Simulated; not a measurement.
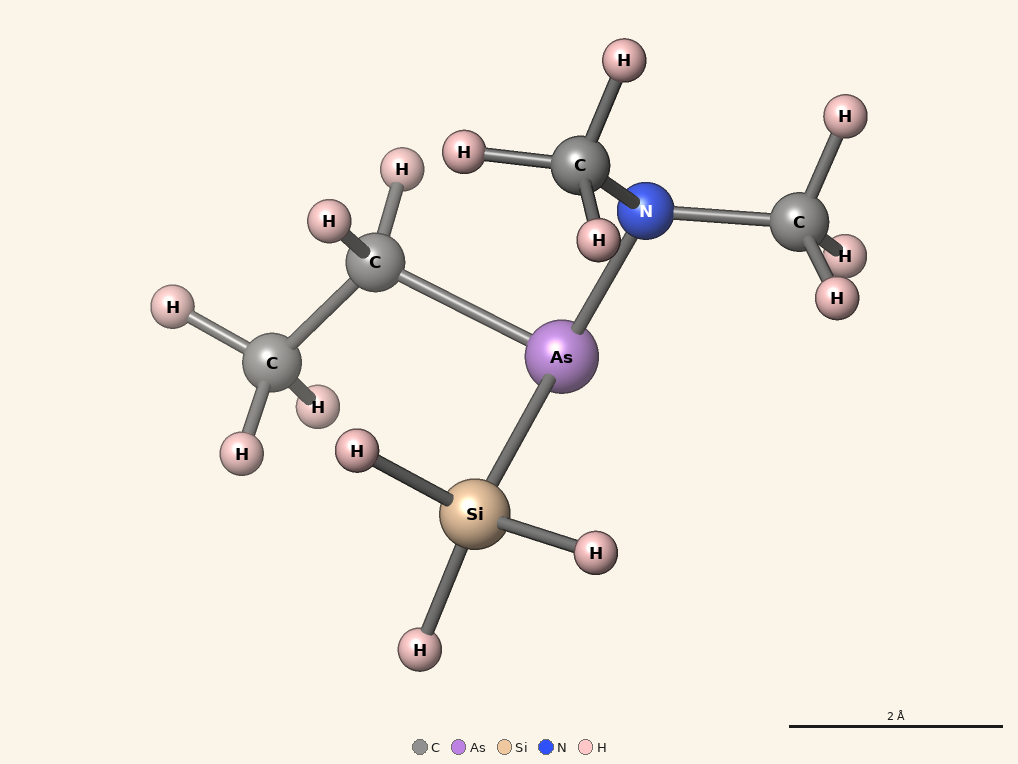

Distant atoms are faded towards the background colour. The computed structure is the end point of a PBE-D4/def2-SVP optimisation. No frequency run is at hand to confirm it as a minimum. Masses are those of the most abundant isotopes; constants are for the rigid equilibrium geometry.

**Classify the rotor and give the rotational constants (cm⁻¹).**

An asymmetric top (C1): A = 0.0606, B = 0.0371, C = 0.0310 cm⁻¹. Ray's parameter κ is −0.59, nearer the prolate limit.

The run behind this (21 atoms in its input) needed 26 s (wall time) on one NVIDIA H100 GPU, with 4 threads of AMD EPYC 7R13. The host and GPU were shared with other jobs. The program was a development build.
